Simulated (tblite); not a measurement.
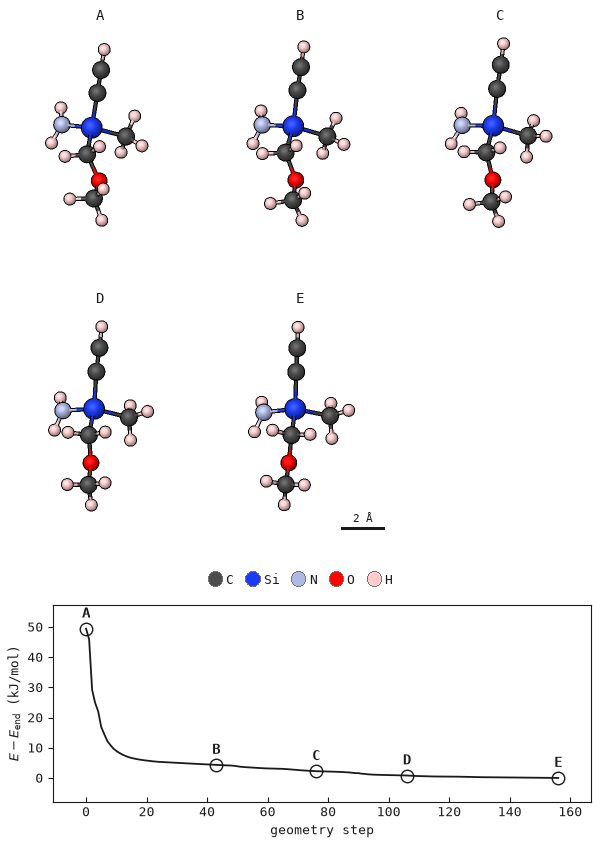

Frames of a relaxation of C₅H₁₁NOSi, marked on the history of the run. A ball-and-stick model, seen from a free direction.

Level of theory: tblite, GFN2-xTB geometry optimisation, gas phase. 

Question: What happens along the run?

Answer: An H atom moves most after the best rigid fit: 1.00 Å. Largest moves by element: H 1.00 Å, O 0.49 Å, C 0.46 Å, N 0.33 Å, Si 0.20 Å. Near-neighbour distances that change, for instance: C–Si 1.845 → 1.911 Å, C–Si 1.817 → 1.861 Å, C–H 1.140 → 1.098 Å, N–Si 1.758 → 1.726 Å. Among the angles between lasting bonds that change: N–Si–C 113.8° → 105.2°, H–N–H 118.9° → 110.6°, C–O–C 104.9° → 113.1°. Among other motions, groups turn about C–Si by about 35°, C–Si by about 30°. After 156 geometry steps the energy has fallen by 49.4 kJ/mol. From step 0 to 43: H atoms move most (0.24 Å), energy −45.1 kJ/mol. From step 43 to 76: an H atom moves most (0.48 Å), energy −2.08 kJ/mol. From step 76 to 106: an H atom moves most (0.39 Å), energy −1.43 kJ/mol. From step 106 to 156: an H atom moves most (0.33 Å), energy −0.81 kJ/mol.

```
step  E − E(0), kJ/mol
   0              0.00
   1             -3.53
   2            -20.28
   3            -24.59
   4            -27.37
   5            -32.52
   6            -34.92
   7            -37.17
   8            -38.49
   9            -39.67
  10            -40.47
  18            -43.39
  25            -44.14
  33            -44.55
  41            -45.01
  48            -45.31
  56            -46.04
  64            -46.36
  71            -46.88
  79            -47.26
  87            -47.59
  95            -48.33
 102            -48.47
 110            -48.80
 118            -48.96
 125            -49.05
 133            -49.18
 141            -49.23
 148            -49.34
 156            -49.41
```

Run time: the GFN2-xTB geometry optimisation behind this (19 atoms in its input) took 4.2 s (wall time) on one thread of Intel Xeon at 2.5 GHz, with a peak memory of 0.18 GiB. The host was shared with other jobs.
